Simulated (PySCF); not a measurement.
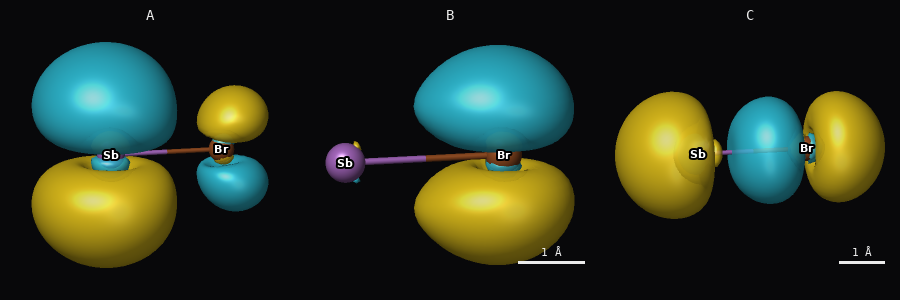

Figure. SbBr (triplet). Three frontier β-spin orbitals, each drawn at the value that holds 80 % of its norm (yellow and cyan are the two phases), in no order; of a degenerate pair one member is drawn.

Core potentials replace the inner electrons of Sb.

The calculation used PBE0/def2-TZVPPD, non-relativistic Hamiltonian with scalar-relativistic core potentials where named, at a bond length of 2.499 Å in PySCF 2.14.0.

Q: Name the orbitals and rank them from lowest to highest energy.

A: Orbital C: σ, occupied in this spin, −9.27 eV; shared between the atoms (Sb 45 %, Br 55 %).
Orbital B: π, occupied in this spin, −8.66 eV; mainly on Br (95 %).
Orbital A: π, empty in this spin, −3.03 eV; mainly on Sb (90 %).
